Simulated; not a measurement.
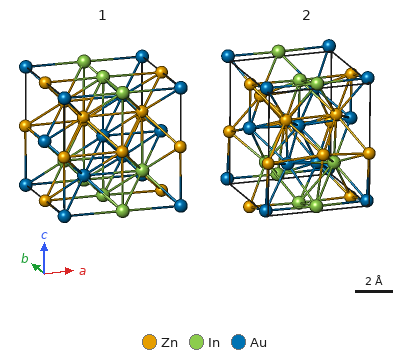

Two geometries of a crystal of Zn₃In₂Au₃ (a generated structure, set up in P1) (coarse preliminary run), drawn at one scale. One is the start of a relaxation, the other its converged end. The picture is a ball-and-stick view of the cell of the calculation, seen slightly off an axis.

Method: DFT PBEsol, scalar-relativistic, plane waves, PAW. Settings: plane-wave cutoff 420 eV; k-point mesh 2 × 2 × 2; occupations gaussian; smearing width 0.1 eV; mesh shifted by (0.5, 0.5, 0.5); no spin polarisation; cell and atoms relaxed; force threshold 0.04 eV/Å; at most 50 steps.

Which of the two is the end point?

Structure 2 is the relaxed one. Case: elements placed on the bcc lattice at random. An Au atom moves most relative to the cell: 0.65 Å roughly along [1 −1 3]. Largest moves by element: Au 0.65 Å, In 0.57 Å, Zn 0.53 Å. The drawn cell changes as follows: a 6.762 → 5.878 Å (−13.1 %), b 6.762 → 6.819 Å (+0.8 %), c 6.762 → 7.007 Å (+3.6 %), α 90.0° → 89.6°, β 90.0° → 88.9°, γ 90.0° → 89.7°; the volume changes by −9.2 %. Some distances before and after: Au–In 3.400 → 4.307 Å, Au–Zn 3.348 → 2.570 Å, Au–Zn 3.364 → 2.588 Å, Au–Zn 3.396 → 2.680 Å. New bonds form, among them: Au–Zn (3.35 → 2.57 Å), Au–Zn (3.36 → 2.59 Å). The space group stays P1 (No. 1). Over 11 accepted moves (14 points after the start) the energy falls by 3.482 eV per cell of the calculation. The largest force component goes from 0.68 to 0.023 eV/Å. Pressure: −8.63 GPa at the start and −0.04 GPa at the end. The line search rejected the trial steps at points 8, 12 of the run. At 1 point the geometry stayed and the basis and grid were re-selected for the new cell (energy shift of 6.4 meV per cell of the calculation at most each time). The run took 3 min on 4 threads of Arm Neoverse V1 (shared host), peak memory 1.1 GiB.

Limits of the set-up: the k-point mesh is coarse for a cell with partly filled bands.
